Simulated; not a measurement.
Take the following structure.

```xyz
2
Lattice="3.1679 0.0000 0.0000 0.0000 3.1679 0.0000 0.0000 0.0000 3.1679" Properties=species:S:1:pos:R:3 pbc="T T T"
Mo    0.0000    0.0000    0.0000
Mo    1.5840    1.5840    1.5840
```

**Say what kind of structure these coordinates give.**

The element is molybdenum. The symmetry is that of Im-3m (No. 229), on a body-centred cubic lattice. Among the common structure types it is body-centred cubic (W type). The cell holds two atoms. The Mo atoms are each bonded to eight Mo in a cubic arrangement at 2.74 Å. Not all metal-metal contacts are counted. The bonds build a three-dimensional framework.

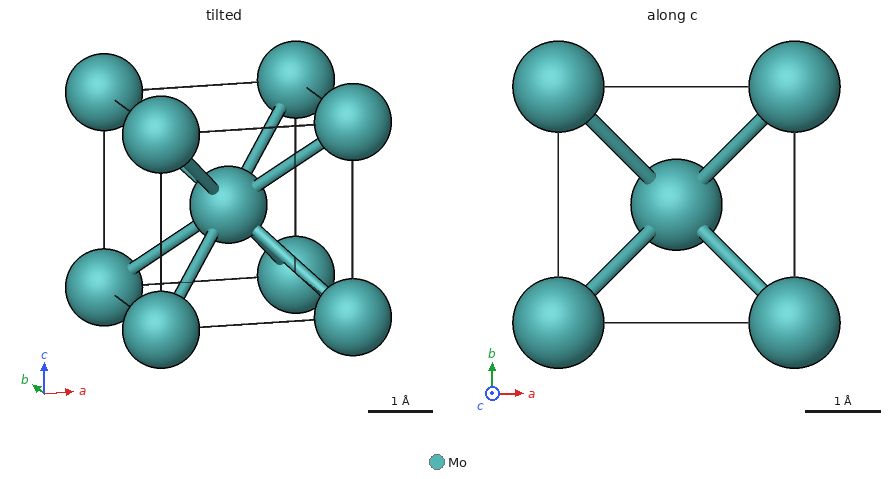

Drawn in the ball-and-stick manner and seen slightly off an axis and along the c axis. The wireframe shows the conventional unit cell.

It goes back to the standard structure of this element. The cell was then strained or its atoms displaced on purpose. An electronic-structure calculation with the program was run on it.

Cost: a run of the PBE single point behind this needed 1.1 s of wall time on 2 threads (processor not recorded). The program was a development build.
